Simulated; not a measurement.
# Single-point calculation of GdBr₃

GdBr₃ (P4/mmm, 4 atoms in the cell), computed with DFT PBE, scalar-relativistic, plane waves, PAW, spin-polarised.

The structure was built on a prototype by a generator; it need not be a known phase. It belongs to a series of runs on one base structure; here: strain e3 = +0.02, atoms carried along. Figures and captions count atoms from 1; the log counts them from 0 in places.

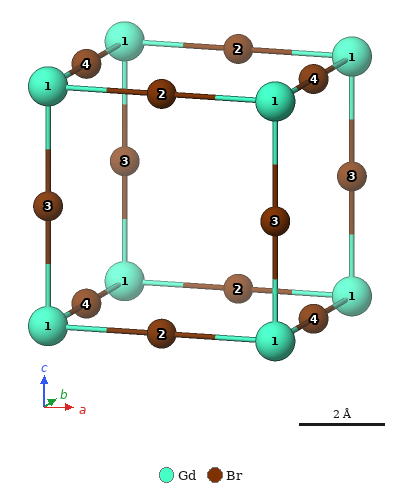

*The structure (ball-and-stick view of the cell of the calculation, seen slightly off an axis; atoms are numbered from 1 in the order of the input). An atom can appear more than once, as a periodic image.*

Near neighbours in the periodic cell (some may lie outside the picture): Gd has 6 Br at 2.83 to 2.88 Å; Br has 2 Gd at 2.83 to 2.88 Å.

### Input
```yaml
crystal:
  lattice:
    - [5.6530932818, 0.0, 0.0]
    - [0.0, 5.6530932818, 0.0]
    - [0.0, 0.0, 5.7661551474]
  atoms:
    - { symbol: Gd, position: [0.0, 0.0, 0.0], spin: 7.58 }
    - { symbol: Br, position: [0.5, 0.0, 0.0] }
    - { symbol: Br, position: [0.0, 0.0, 0.5] }
    - { symbol: Br, position: [0.0, 0.5, 0.0] }
basis:
  ecutwfc: 420
  ecutrho_ratio: 4
kpoints:
  mp_grid: { grid: [6, 6, 6] }
hamiltonian:
  xc: pbe
scf:
  occupations: { method: gaussian, width: 0.05 }
output:
  forces: true
  stress: true
  eigenvalues: true
  populations: true
magnetization:
  spin_polarized: true
```

Machine: 2 threads of Arm Neoverse V2, 24 GiB of memory available, shared host.

Launched with:
```bash
dft run input.yaml --threads 2 --pin off --max-ram 2662MiB --backend cpu --events-out ev --progress --plain --runs-dir out
```

### Log
```
Gd: projections on atomic orbitals take those of the free atom [Kr 4d10] 4f7 5s2 5p6 5d1 6s2, of charge +0.00 (hamiltonian.pseudopotentials.projection_atoms); the dataset's partial waves leave at most 2.5e-4 of an orbital's norm unspanned inside its sphere
Engine: dft, aarch64-unknown-linux-gnu
Pseudopotentials: kind: paw
Pseudopotential: Gd, paw, valence charge 18, recommended cutoff 420 eV (normal), Gd.paw
Pseudopotential: Br, paw, valence charge 7, recommended cutoff 420 eV (normal), Br.paw
Functional definition: PBE
  parameter kappa = 0.804
  parameter beta = 0.06672455060314922
  exchange = pbe_x(kappa = kappa, mu = beta*pi^2/3)
  correlation = pbe_c(beta = beta)
Crystal: 4 atoms, lattice volume = 184.272 Å³
Basis set: ecut = 420 eV, 3663 PW (Γ), exchange–correlation on 80×80×80 points (8 copies of the dense FFT grid, shifted against one another)
Bands: 28, of which v1, the nominal top of the filled ones, is band 20 counted from 1 (19 counted from 0)
Symmetry: 16 space group operations
Space group: P4/mmm (ITA 123), of the structure as read, at distance tolerance 5.7e-5 Å
Magnetic group: BNS 123.339 (UNI 999), of the structure as read, at distance tolerance 5.7e-5 Å
k-points: 40 of 216
Non-local potential: Gd, projectors of the file, l = 0: 3, l = 1: 2, l = 2: 2, l = 3: 3
Non-local potential: Br, projectors of the file, l = 0: 2, l = 1: 2, l = 2: 2
PAW form: soft (Blöchl's): semilocal exchange-correlation on the pseudo side does not see the compensation charge
PAW one-centre angular grid: Gd, 590 points (default); XC on 64 Gauss nodes
PAW one-centre angular grid: Br, 110 points (default); XC on 64 Gauss nodes
Initial density: superposition of atomic densities (chi_scale 0.1, normalization cell, long waves kept (reshape's long-wave potential 0.01 eV rms))
Starting moments: Σ|m| = 7.58 μB on 1 of 4 sites
Initial wavefunctions: pseudopotential atomic-orbital guess
Functional: x = pbe(κ = 0.804, μ = 0.2195149727645171), c = pbe(β = 0.06672455060314922)
SCF iter   1: F=—  HF=-17691.127576 eV  |F-HF|=—  |Δ(HF+E_count)|=         —  Δρ=2.72e-2 (↑2.72e-2 ↓2.62e-2)  dr2=1.17e1  dr2_m=3.59e-2  M=6.993 μB ∫|m|=7.010 μB  β_m=0.30  ethr=3.10e-3  ⟨swp⟩=6.8  Hψ=9958  notcnv=0
Mixer restart at iter 1: flushing history
preconditioner: auto → Resta (q_TF=auto, 2.106 Å⁻¹)  ε∞=6.3  [insulator: Δε(μ)=0.102 eV  Ē_g=6.605 eV  σ=0.050 eV  W_gap=0.80  n_scr=26 (ndim 8)  ℏωp=15.2 eV  f_vac=0.243  D(μ)=1.64/eV (n_scr^D=6)  ε∞_Penn≈6.3]
spin=Collinear: Resta preconditioning applied to the charge; magnetization (m = ρ↑ − ρ↓) channel mixes plain (no charge-response kernel on spin).
SCF iter   2: F=—  HF=-17689.322147 eV  |F-HF|=—  |Δ(HF+E_count)|=    1.81e0  Δρ=1.14e-2 (↑1.14e-2 ↓1.08e-2)  dr2=1.85e0  dr2_m=4.82e-2  M=7.000 μB ∫|m|=7.005 μB  β_m=0.36  ethr=3.10e-3  ⟨swp⟩=4.2  Hψ=5896  notcnv=0  defer=162
SCF iter   3: F=—  HF=-17688.836480 eV  |F-HF|=—  |Δ(HF+E_count)|=   4.86e-1  Δρ=7.13e-3 (↑6.02e-3 ↓7.13e-3)  dr2=3.78e-1  dr2_m=3.84e-2  M=7.000 μB ∫|m|=7.002 μB  β_m=0.51  ethr=3.10e-3  ⟨swp⟩=2.9  Hψ=3763  notcnv=0  defer=118
SCF iter   4: F=—  HF=-17688.832733 eV  |F-HF|=—  |Δ(HF+E_count)|=   3.75e-3  Δρ=6.61e-3 (↑1.70e-3 ↓6.61e-3)  dr2=8.25e-2  dr2_m=2.30e-2  M=7.000 μB ∫|m|=7.002 μB  β_m=0.75  ethr=9.70e-4  ⟨swp⟩=3.0  Hψ=4826  notcnv=0  defer=118
SCF iter   5: F=—  HF=-17689.040345 eV  |F-HF|=—  |Δ(HF+E_count)|=   2.08e-1  Δρ=1.56e-3 (↑1.13e-3 ↓1.56e-3)  dr2=1.20e-2  dr2_m=1.96e-3  M=7.000 μB ∫|m|=7.012 μB  β_m=0.79  ethr=2.11e-4  ⟨swp⟩=3.0  Hψ=4908  notcnv=0  defer=118
SCF iter   6: F=—  HF=-17689.042821 eV  |F-HF|=—  |Δ(HF+E_count)|=   2.48e-3  Δρ=2.52e-4 (↑2.52e-4 ↓2.11e-4)  dr2=4.84e-4  dr2_m=6.50e-6  M=7.000 μB ∫|m|=7.017 μB  β_m=0.90  ethr=3.08e-5  ⟨swp⟩=3.5  Hψ=4895  notcnv=0  defer=118
SCF iter   7: F=—  HF=-17689.043387 eV  |F-HF|=—  |Δ(HF+E_count)|=   5.66e-4  Δρ=1.62e-4 (↑7.67e-5 ↓1.62e-4)  dr2=1.87e-4  dr2_m=1.16e-5  M=7.000 μB ∫|m|=7.017 μB  β_m=0.95  ethr=1.24e-6  ⟨swp⟩=2.0  Hψ=3512  notcnv=0  defer=118
SCF iter   8: F=—  HF=-17689.043453 eV  |F-HF|=—  |Δ(HF+E_count)|=   6.62e-5  Δρ=7.02e-5 (↑1.68e-5 ↓7.02e-5)  dr2=1.97e-5  dr2_m=1.58e-6  M=7.000 μB ∫|m|=7.017 μB  β_m=0.97  ethr=4.80e-7  ⟨swp⟩=2.0  Hψ=3678  notcnv=0  defer=118
SCF iter   9: F=—  HF=-17689.043442 eV  |F-HF|=—  |Δ(HF+E_count)|=   1.19e-5  Δρ=2.84e-5 (↑1.04e-5 ↓2.84e-5)  dr2=4.68e-6  dr2_m=3.48e-7  M=7.000 μB ∫|m|=7.017 μB  β_m=0.99  ethr=5.06e-8  ⟨swp⟩=2.0  Hψ=3551  notcnv=0  defer=118
SCF iter  10: F=—  HF=-17689.043439 eV  |F-HF|=—  |Δ(HF+E_count)|=   2.54e-6  Δρ=3.23e-6 (↑3.23e-6 ↓2.72e-6)  dr2=7.04e-8  dr2_m=9.17e-9  M=7.000 μB ∫|m|=7.017 μB  β_m=0.97  ethr=1.20e-8  ⟨swp⟩=2.0  Hψ=3485  notcnv=0  defer=118
SCF iter  11: F=-17689.043439 eV  HF=-17689.043439 eV  |F-HF|=1.80e-9  |Δ(HF+E_count)|=   8.11e-8  Δρ=8.88e-7 (↑6.92e-7 ↓8.88e-7)  dr2=3.34e-9  dr2_m=4.19e-10  M=7.000 μB ∫|m|=7.017 μB  ethr=1.81e-10  ⟨swp⟩=11.1  Hψ=10868  notcnv=0
SCF 1 converged in 11 iterations: F = -17689.043439 eV  dr2 = 3.34e-9
  greatest PAW one-centre occupation: 0.999 electrons in one spin orbital (limit 2), on the Gd atom at site 0 (counted from 0), in its partial waves of l = 0
```

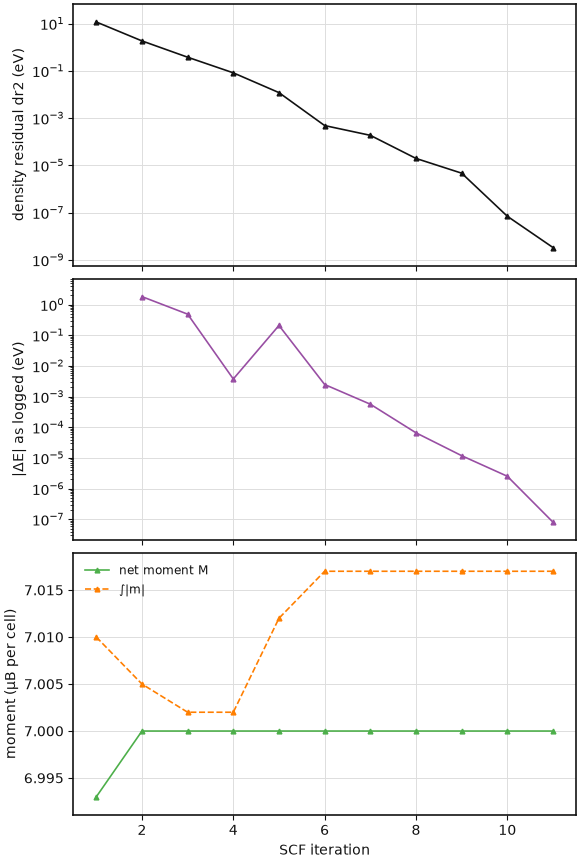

*Convergence of the self-consistent field: density residual dr2, size of the energy change and magnetic moment against the SCF iteration.*

The residual falls at every step. The net moment stays at 7.0 μB per cell.

```
SCF converged after 11 iterations
Magnetization: 7.0000 μB (23.0000 up, 16.0000 down)
Absolute magnetization: 7.0157 μB (∫|ρ↑−ρ↓|, with the PAW one-centre terms)
Spin contamination: 0.0089 ħ² per cell (⟨S²⟩ above its minimum at these occupations)
Per-site moments (μB) at R_I (Å): [(6.887912109433238, 1.16595048937125), (0.006654160018585369, 1.16595048937125), (0.006593654633862146, 1.18926949915125), (0.006654160018584682, 1.16595048937125)]
Free energy (F): -17689.043439 eV
Harris-Foulkes:  -17689.043439 eV  (|F-HF|=1.80e-9)
Internal energy: -17689.043439 eV  (E = F + TS)
E sigma→0 (E₀):  -17689.043439 eV
Fermi energy:    1.260145 eV
--- Per-component energies (eV) ---
  E_band       = -317.185828
  E_kinetic    = 798.733687
  E_local      = -4634.312809  (includes V_loc(G=0)·N_el)
  E_nonlocal   = 502.407286
  E_hartree    = 1858.884372
  E_xc         = -1025.617755
  E_vxc        = -561.840024  (∫ρ·V_xc dr)
  E_paw        = -13190.408597  (= ΣΔE_a)
  E_vpaw       = -139.942702  (= ΣTr[D̂ρ^β])
  E_aug_tail   = -0.000000  (compensation charges beyond the density's cutoff)
  E_ewald      = -1998.729623
  E_smearing   = -0.000000  (= −TS)
  E_closure    = 0.000000  (closes the sum)
  Σ components = -17689.043439   (vs F -17689.043439, Δ=0.00e0)
--- Forces (eV/Å), atoms counted from 1 ---
  atom   1  Gd    -0.00000000     0.00000000     0.00000000
  atom   2  Br     0.00000000    -0.00000000    -0.00000000
  atom   3  Br     0.00000000    -0.00000000     0.00000000
  atom   4  Br    -0.00000000     0.00000000     0.00000000
  max |Σ_I F_I| component: 1.97e-29 eV/Å
--- Stress (GPa, compression-positive) ---
       -0.072845       0.000000       0.000000
        0.000000      -0.072845       0.000000
        0.000000       0.000000      -1.294897
  P = ⅓ Tr σ = -0.4802 GPa (-4.802 kbar)
--- Band table (eV; the first three rows and the last of 80) ---
  k-point 0 ↑: bands = ["-43.7006", "-21.1054", "-21.1054", "-21.0822", "-12.8789", "-12.6351", "-12.4843", "-3.2303", "-3.2303", "-3.2113", "-3.1534", "-3.1498", "-3.1498", "-3.1387", "-1.3791", "-1.3791", "-1.3691", "-0.1216", "-0.0654", "-0.0654", "0.0659", "0.1024", "0.1024", "3.5316", "3.5829", "3.5829", "4.7327", "4.7992"]
  k-point 1 ↑: bands = ["-43.7006", "-21.1053", "-21.1053", "-21.0877", "-12.8647", "-12.6347", "-12.4531", "-3.2300", "-3.2300", "-3.2003", "-3.1536", "-3.1481", "-3.1481", "-3.1388", "-1.5653", "-1.3490", "-1.3490", "-0.2170", "-0.1408", "-0.1214", "-0.1214", "0.0239", "0.0239", "3.5380", "3.8444", "3.8444", "4.8012", "5.0675"]
  k-point 2 ↑: bands = ["-43.7006", "-21.1052", "-21.1052", "-21.0986", "-12.8415", "-12.6340", "-12.3832", "-3.2294", "-3.2294", "-3.1651", "-3.1541", "-3.1445", "-3.1445", "-3.1389", "-2.0320", "-1.2725", "-1.2725", "-0.5287", "-0.3455", "-0.3455", "-0.1785", "-0.0092", "-0.0092", "3.5507", "4.3873", "4.3873", "4.8050", "5.1966"]
  k-point 39 ↓: bands = ["-40.6502", "-18.9803", "-18.9803", "-18.9342", "-12.4061", "-12.4061", "-12.2741", "-2.9139", "-2.0797", "-1.8986", "-1.4244", "-1.2896", "-1.2896", "0.4175", "0.4642", "0.4642", "2.0580", "2.0594", "2.0594", "2.0610", "2.0621", "2.0621", "2.0731", "6.4233", "6.4233", "6.4792", "7.2989", "8.0607"]
--- Löwdin populations: 4 sites ---
  site symbol       q [e]    m [muB]
     0     Gd     17.3208     6.9571
     1     Br      7.1878     0.0132
     2     Br      7.2302     0.0118
     3     Br      7.1878     0.0132
  spilling = 0.001881 (of n_electrons = 39.000000)
```

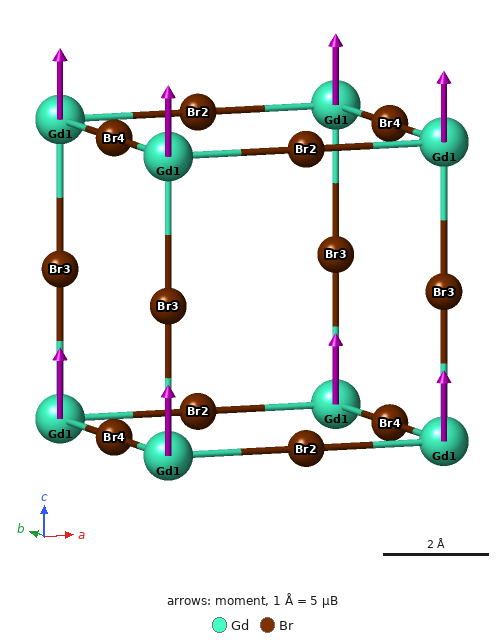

*Magnetic moments of the sites as pink arrows (ball-and-stick view of the cell of the calculation, seen slightly off an axis; atoms are numbered from 1 in the order of the input); small moments hardly show. The run is collinear, so the axis drawn is arbitrary.*

Site moments: Gd1 (6.89 μB). They are counted near the atoms and needn't add up to the moment of the cell.

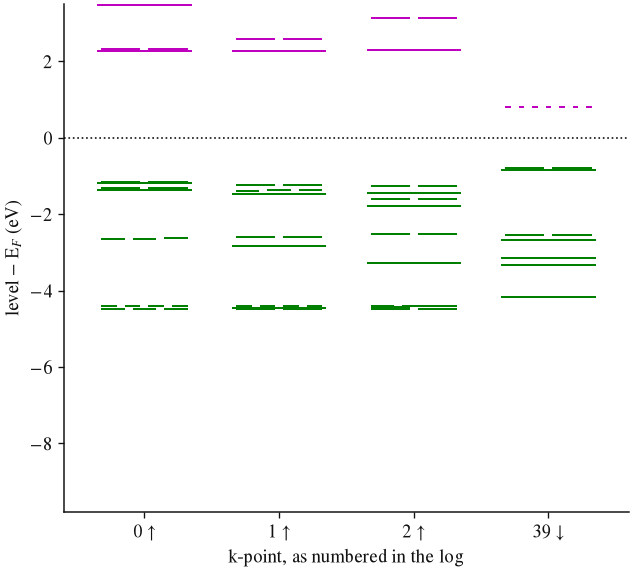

*Kohn–Sham levels near the Fermi level (dotted) at the few k-points that the log prints; levels within 0.02 eV of each other stand side by side.*

Among these points the highest filled and lowest empty levels are 1.59 eV apart, which is the gap on the mesh.

### Summary

| quantity | value |
| --- | --- |
| outcome | converged |
| space group (tolerance 0.01 Å) | P4/mmm (123) |
| electrons treated | 39 |
| free energy | −17689.0434 eV |
| Fermi energy | 1.260 eV |
| gap on the k-point mesh | 1.59 eV |
| net moment of the cell | 7.00 μB |
| integrated absolute moment | 7.02 μB |
| pressure | −0.48 GPa |
| largest force (length of the vector) | under 0.001 eV/Å |
| wall time | 15 s (CPU time 30 s) |
| peak memory | 0.61 GiB |
